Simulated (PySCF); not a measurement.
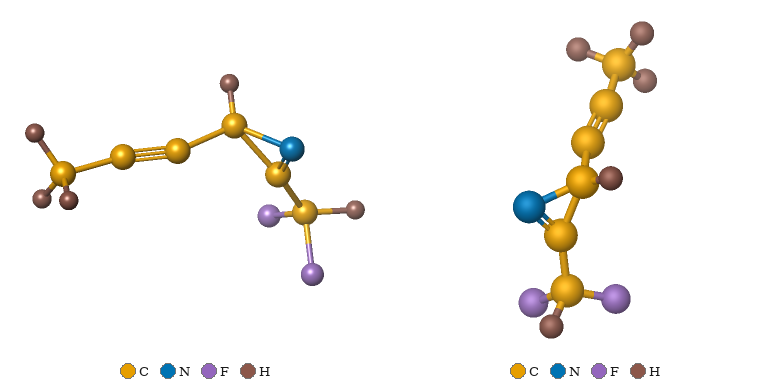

Two views of one molecule.

Geometry: a frame of a GFN2-xTB molecular-dynamics simulation, not a minimum.

Question: Which formula does it have?

Answer: C6H5F2N, 14 atoms: 6 carbon, 5 hydrogen, 2 fluorine and 1 nitrogen.

Question: How many bonds of each kind are drawn?

Answer: 5 C–C, 5 C–H, 2 C–N, 2 C–F.

The PBE0/pcSseg-1 NMR shielding run behind this (14 atoms in its input) needed 63 s of wall time on one thread (processor not recorded).
